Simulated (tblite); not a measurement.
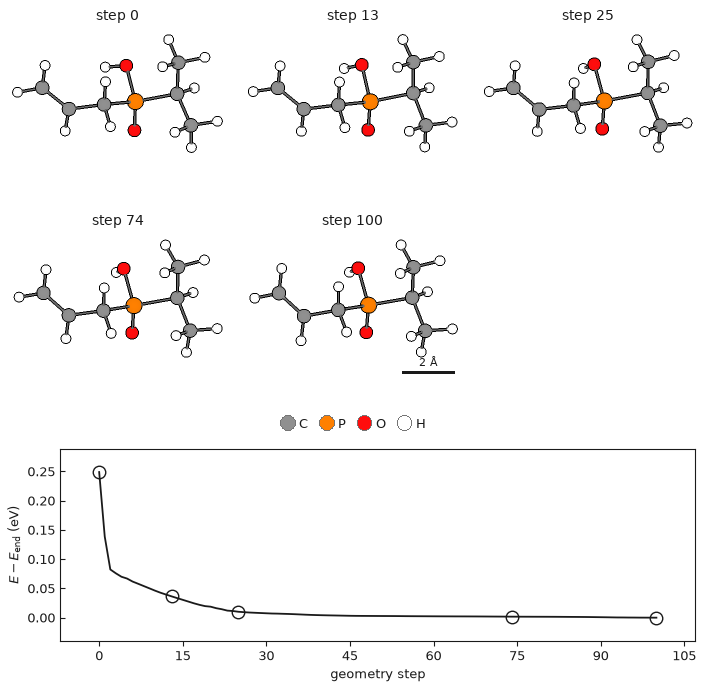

Frames of a relaxation of C6H13O2P, marked on the history of the run. Style: ball-and-stick. Shown at a tilt.

These are results of GFN2-xTB geometry optimisation, gas phase (tblite 0.8.0), not measurements. 

What happens along the run?

An H atom moves most after the best rigid fit: 0.40 Å. By element the largest moves are H 0.40 Å, O 0.23 Å, C 0.17 Å, P 0.10 Å. Among the contacts that change: C–P 1.785 → 1.850 Å, O–P 1.498 → 1.468 Å, C–C 1.349 → 1.321 Å, H–O 0.977 → 0.959 Å. Bond angles that change, for instance: C–C–P 111.0° → 105.7°, P–O–H 112.7° → 107.3°, H–C–H 106.5° → 110.5°. Groups turn about O–P by about 40°. The energy falls by 0.249 eV in 100 geometry steps. From step 0 to 13: an H atom moves most (0.17 Å), energy −0.213 eV. From step 13 to 25: an H atom moves most (0.22 Å), energy −0.026 eV. From step 25 to 74: an H atom moves most (0.15 Å), energy −0.008 eV. From step 74 to 100: an H atom moves most (0.18 Å), energy −0.002 eV.

Timing: the GFN2-xTB geometry optimisation behind this (22 atoms in its input) needed 0.65 s (wall time) on one thread of Intel Xeon 6975P-C, with a peak memory of 0.18 GiB. The host was shared with other jobs, which can slow a run.
